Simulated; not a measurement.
# Diamond(111) ending in F, face by face

A diamond(111) slab of 6 atomic planes whose upper face ends in F on 25 % of the surface atoms and hydrogen on the rest, and whose lower face ends in hydrogen (a = 2.522 Å in the plane for the 1 × 1 cell; the run's own cell, to which the k-points belong, is 2 × 2). Each panel weighs the states by their share in the outer region on that side and the vacuum beyond, unfolded onto the zone of the 1 × 1 surface cell. Calculated with the PBE functional (a plane-wave cutoff of 420 eV and 6 × 6 × 1 k-points). Zero is the highest filled state on the path.

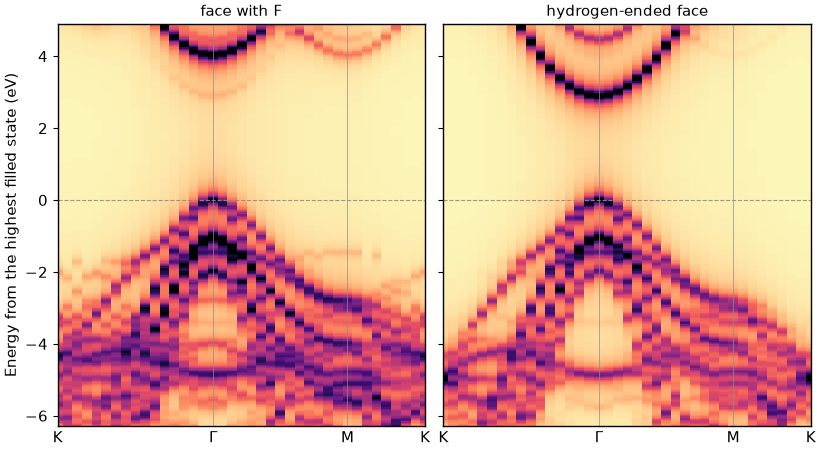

Some levels keep to one side. These, for example, have over 60 % of the weight in the outer layers of one face and under 10 % in those of the other:

| held by | point | energy (eV) | share there (%) | share at the other face (%) |
| --- | --- | --- | --- | --- |
| face with F | Γ | 4.03 | 87 | 1 |
| hydrogen-ended face | Γ | 2.89 | 86 | 2 |
| hydrogen-ended face | K | −4.98 | 85 | 2 |

For comparison, half of the levels shown have more than 35 % of their weight in the outer layers with F and more than 33 % in those of the other face. In so thin a slab bulk bands appear as separate lines too, which reach both faces. Empty levels, the lowest ones included, can lie mostly in the vacuum beyond the atoms, which counts to the nearer face. For this picture levels are drawn 200 meV wide (full width at half height); dark means much weight. Each panel has its own colour scale. Spin–orbit coupling is left out.

Cost of the run (SCF, states at listed k-points, fields at the nuclei and DOS, PBE, H7C24F, 32 atoms, k-mesh 6×6×1, cutoff 420 eV): 55 s of wall time on 4 threads of Intel Xeon at 2.80GHz (Skylake/Cascade Lake), shared host.
